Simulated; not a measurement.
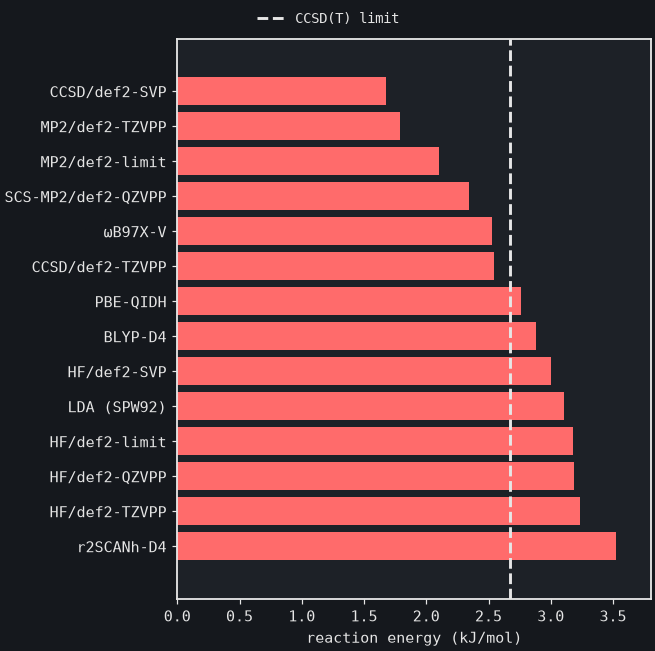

Electronic reaction energy of SiN₂H₄Cl₂ (N[Si](N)(Cl)Cl) + CH₄ClFSi (C[SiH](F)Cl) → CH₅Cl₂NSi (C[Si](N)(Cl)Cl) + SiNH₃ClF (N[SiH](F)Cl) (SMILES in brackets) at several levels (functionals in def2-TZVPP unless a basis is named), isolated molecules at PBE0-D4 triple-zeta geometries, minima by their frequencies, no zero-point or thermal terms. The line is frozen-core CCSD(T) at the basis limit (MP2 extrapolated from triple and quadruple zeta, plus CCSD(T) less MP2 in a smaller set). PBE-QIDH holds a correlation term that converges slowly with the basis, so part of the distance to the limit is basis error. No dispersion term is added to PBE-QIDH. The distance of CCSD/def2-SVP, MP2/def2-TZVPP, SCS-MP2/def2-QZVPP, CCSD/def2-TZVPP and HF/def2-SVP to the limit includes basis error.

Question: What range do the values span, the line included?

Answer: From 1.7 kJ/mol (CCSD/def2-SVP) to 3.5 kJ/mol (r2SCANh-D4).

Question: What do zero-point energy and temperature add?

Answer: Zero-point change −1.7 kJ/mol; at 298.15 K and 1 bar the CCSD(T) limit plus thermal terms gives an enthalpy of reaction of 2.0 and a free energy of −2.4 kJ/mol (harmonic PBE0-D4 modes, ideal gas).
